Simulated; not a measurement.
# Ba on the Ir(111) surface

Ba atoms on one face of an Ir(111) slab of four planes, one for every four atoms of the outermost plane. The atoms were relaxed with PBE. Deeper planes are drawn paler.

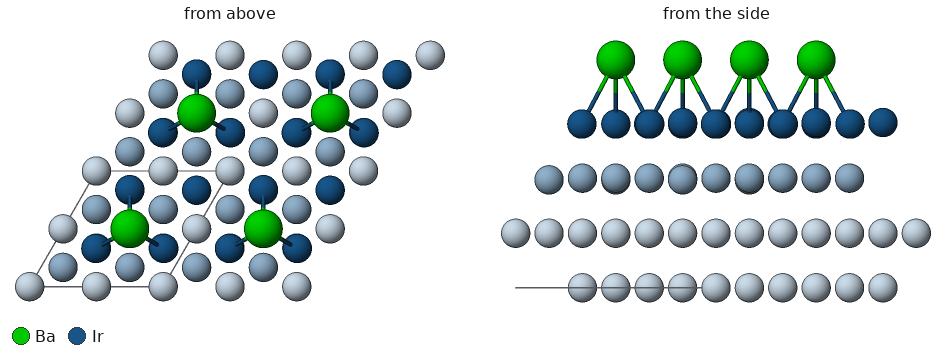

Each Ba sits in a hollow between three atoms, 2.59 Å above the outermost plane of Ir, with Ba–Ir distances of 3.06 Å. No atom of the second plane lies below it, which makes it the fcc hollow. Whether another site would be lower in energy isn't told by this run.

Run time: 3.5 min on 4 threads of Arm Neoverse V1, shared host (relaxation of atoms and DOS, PBE, BaIr16, 17 atoms, k-mesh 6×6×1, cutoff 420 eV).
